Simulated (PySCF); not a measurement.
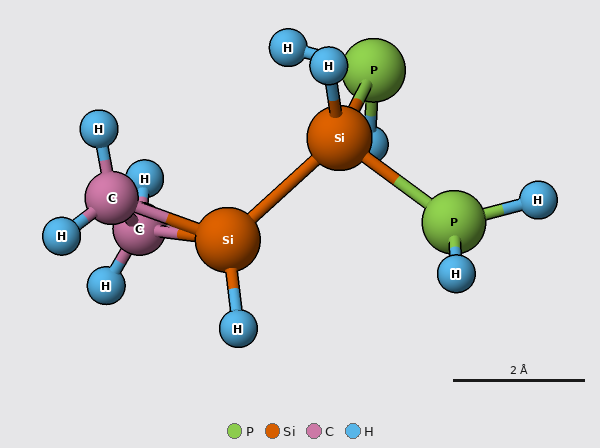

*The input geometry (ball-and-stick view, seen at a tilt).*

NMR shielding calculation, with input and output: C2H10P2Si2

The run: NMR shielding calculation of C2H10P2Si2, SMILES P[SiH](P)[SiH]1CC1. Method and program: GIAO revPBE/pcSseg-1 NMR shielding, non-relativistic, IEF-PCM chloroform (PySCF 2.14.0).

The geometry comes from this level: GFN2-xTB, coordinate held. Figures and captions count atoms from 1; the log counts them from 0 in places.

### The input
```
{"job": {"kind": "nmr", "xc": "revPBE", "basis": "pcSseg-1", "solvent": "chloroform", "every": 1, "pop": false}, "charge": 0, "multiplicity": 1}
P     -2.795304    -0.109856    -1.204857
Si    -1.319613     0.272069     0.385417
P     -1.567053    -1.528710     1.707909
Si     0.624313     0.506245    -0.857109
C      2.189350    -0.342090    -0.204709
C      2.165283     1.163595     0.029549
H     -2.932738     0.799380    -2.202089
H     -4.042976    -0.613222    -1.033950
H     -1.623104     1.413208     1.278634
H     -0.330327    -1.380829     2.307001
H     -1.082989    -2.436447     0.783933
H      0.626543     0.729216    -2.301455
H      2.943520    -0.701216    -0.888578
H      2.138578    -0.961135     0.680996
H      2.898953     1.735498    -0.517608
H      2.105821     1.484639     1.059451
```

The first line tells a small driver script what to run in PySCF; the rest is the geometry in Å.

Launched with:
```bash
OMP_NUM_THREADS=1 python <driver script> task.json out
```

### Log
```
coarse grid: 14872 points
cycle   1  E = -1343.3974460343  dE =  3.708e-01  |g| = 5.617e-01  |ddm| = 3.772e+00
cycle   2  E = -1343.0947777263  dE =  3.027e-01  |g| = 1.108e+00  |ddm| = 2.123e+00
cycle   3  E = -1343.4867123701  dE = -3.919e-01  |g| = 1.009e-01  |ddm| = 1.721e+00
cycle   4  E = -1343.4901519437  dE = -3.440e-03  |g| = 4.324e-02  |ddm| = 2.565e-01
cycle   5  E = -1343.4906887333  dE = -5.368e-04  |g| = 8.031e-03  |ddm| = 7.292e-02
cycle   6  E = -1343.4907064407  dE = -1.771e-05  |g| = 2.201e-03  |ddm| = 1.554e-02
cycle   7  E = -1343.4907078470  dE = -1.406e-06  |g| = 4.350e-04  |ddm| = 4.097e-03
final grid: 123840 points
cycle   8  E = -1343.5386746290  dE = -4.370e-05  |g| = 1.007e-02  |ddm| = 4.115e-02
cycle   9  E = -1343.5386087460  dE =  6.588e-05  |g| = 1.778e-02  |ddm| = 3.171e-02
cycle  10  E = -1343.5386985907  dE = -8.984e-05  |g| = 2.333e-03  |ddm| = 2.312e-02
cycle  11  E = -1343.5387000490  dE = -1.458e-06  |g| = 7.134e-04  |ddm| = 4.029e-03
cycle  12  E = -1343.5387002292  dE = -1.802e-07  |g| = 9.114e-05  |ddm| = 1.364e-03
cycle  13  E = -1343.5387002321  dE = -2.861e-09  |g| = 2.620e-05  |ddm| = 1.889e-04
cycle  14  E = -1343.5387002323  dE = -1.976e-10  |g| = 6.208e-06  |ddm| = 5.020e-05
```

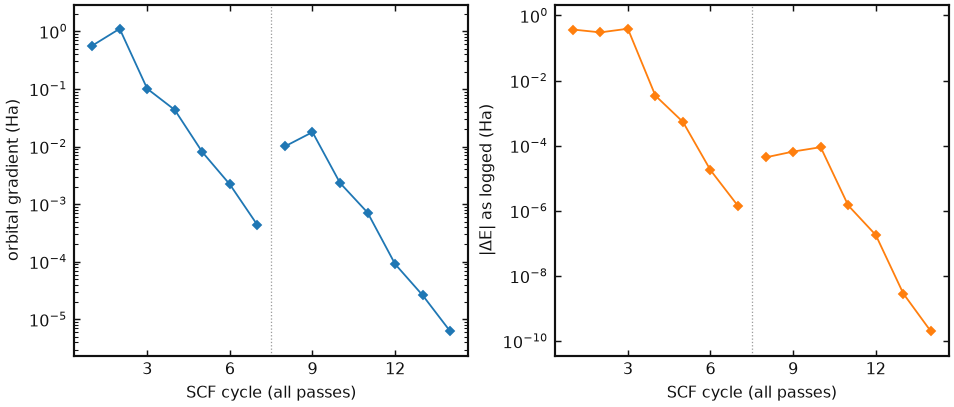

*Convergence of the self-consistent field: orbital gradient and size of the energy change against the SCF cycle. The dotted line marks the change from a coarse to the final integration grid.*

The first 7 cycles use a coarse grid, the final grid takes over at cycle 8, and the field converges after 14 cycles in all.

```
converged SCF energy = -1343.5387002323

GIAO shielding tensors (ppm)
atom      isotropic    diamagn.    paramagn.     s11        s22        s33       span
  0 P      593.532     970.743    -377.211    463.382    591.280    725.933    262.551
  1 Si     399.213     880.724    -481.512    353.584    399.877    444.177     90.592
  2 P      594.173     968.235    -374.062    513.369    600.027    669.122    155.752
  3 Si     500.200     883.201    -383.001    376.762    398.367    725.470    348.708
  4 C      181.620     254.918     -73.298    159.346    181.171    204.342     44.996
  5 C      182.366     255.635     -73.269    162.026    181.726    203.347     41.321
  6 H       30.027      31.389      -1.361     23.247     27.542     39.293     16.046
  7 H       29.745      30.712      -0.967     23.280     26.856     39.099     15.819
  8 H       26.344      29.313      -2.969     22.429     23.786     32.818     10.389
  9 H       30.316      31.894      -1.578     24.542     28.576     37.828     13.286
 10 H       30.366      31.499      -1.133     25.987     27.742     37.369     11.382
 11 H       29.396      30.344      -0.948     22.544     27.218     38.426     15.882
 12 H       30.783      30.702       0.081     25.315     26.397     40.636     15.321
 13 H       30.930      33.086      -2.156     25.765     28.204     38.822     13.057
 14 H       30.898      30.251       0.648     25.538     26.199     40.958     15.419
 15 H       31.042      32.520      -1.478     25.818     27.929     39.380     13.562
```

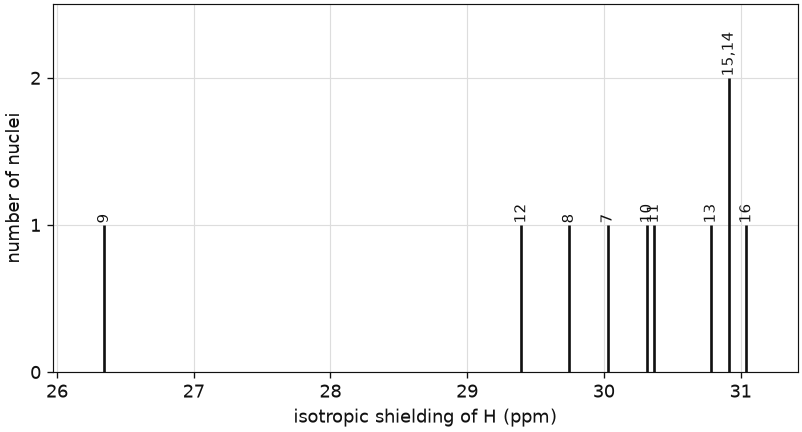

*Isotropic shieldings of the hydrogen nuclei in this fixed geometry, labelled by atom number; shielding grows to the right, so chemical shift grows to the left.*

The least shielded is H9 (26.3 ppm), the most shielded H16 (31.0 ppm).

### Results in brief

- outcome: converged
- total energy: −1343.538700 hartree
- HOMO: −5.11 eV
- LUMO: −1.49 eV
- dipole moment: 1.23 D
- isotropic shielding, P: 593.5 to 594.2 ppm
- isotropic shielding, Si: 399.2 to 500.2 ppm
- isotropic shielding, C: 181.6 to 182.4 ppm
- isotropic shielding, H: 26.3 to 31.0 ppm
- hardware: 1 CPU thread, shared host
- wall time: 18 s
- peak memory: 0.87 GiB

Hardware used: one thread of Arm Neoverse V1. The machine was shared with other jobs.
